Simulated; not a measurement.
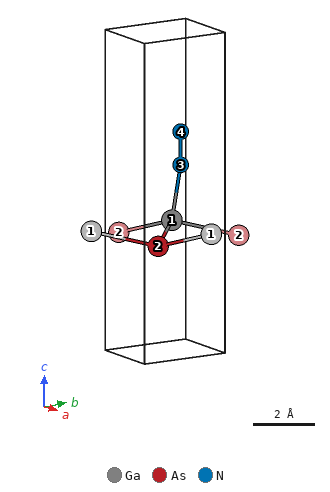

Fig. 1: The starting structure (ball-and-stick view of the cell of the calculation, with the vacuum cut short, seen slightly off an axis; neighbours outside the cell are drawn fainter; atoms are numbered from 1 in the order of the input). An atom can appear more than once, as a periodic image. Near neighbours in the periodic cell (some may lie outside the picture): Ga has 3 As at 2.40 Å and 1 N at 2.14 Å; As has 3 Ga at 2.40 Å; N has 1 Ga at 2.14 Å and 1 N at 1.10 Å; N has 1 N at 1.10 Å.

## GaAsN$_{2}$: geometry relaxation

The run: geometry relaxation of GaAsN$_{2}$ (slab, 4 atoms in the cell). Method and program: DFT PBE+D3(BJ), scalar-relativistic, plane waves, PAW, PAW set soft_1.

The input holds or restrains some coordinates. Forces given for the steps count only the free coordinates.

The input:
```yaml
crystal:
  lattice:
    - [4.0241507464, 0.0, 0.0]
    - [-2.0120753732, 3.4850167751, 0.0]
    - [0.0, 0.0, 17.1876032305]
  atoms:
    - { symbol: Ga, position: [0.3333333333, 0.6666666667, 0.2669134939] }
    - { symbol: As, position: [0.6666666667, 0.3333333333, 0.2327258749] }
    - { symbol: "N", position: [0.5555555556, 0.6666666667, 0.3797855433] }
    - { symbol: "N", position: [0.5555555556, 0.6666666667, 0.4437851589] }
basis:
  ecutwfc: 420
kpoints:
  mp_grid: { grid: [9, 9, 1] }
hamiltonian:
  xc: pbe
  pseudopotentials: { kind: paw, paw: { folder: soft_1 } }
  dispersion: d3bj
scf:
  occupations: { method: gaussian, width: 0.05 }
output:
  forces: true
  eigenvalues: true
relax:
  adjacent_minimum: "off"
  f_tol: 0.025
  max_steps: 30
  constraints: [{ sites: [] }, { sites: [2, 3], fix: xy }]
efield:
  axis: 3
  dipole_correction: true
  ramp_width: 0.04
```

Run on 1 thread of Arm Neoverse V1, 24 GiB of memory available, shared host.

Run as:
```bash
dft run input.yaml --threads 1 --pin off --max-ram 3072MiB --backend cpu --events-out ev --progress --plain --runs-dir out
```

Log:
```
Error: invalid value for `relax.constraints`: `sites: []` names no atom of the resolved cell
```

Outcome:

| quantity | value |
| --- | --- |
| outcome | refused by the program |

What went wrong:

The program refused the input: “invalid value for `relax.constraints`: `sites: []` names no atom of the resolved cell”

The PBE+D3(BJ) relaxation behind this (4 atoms in its input) lasted 0.08 s of wall time on one thread of Arm Neoverse V1. The machine was shared, so the time is rough. The program was a development build.
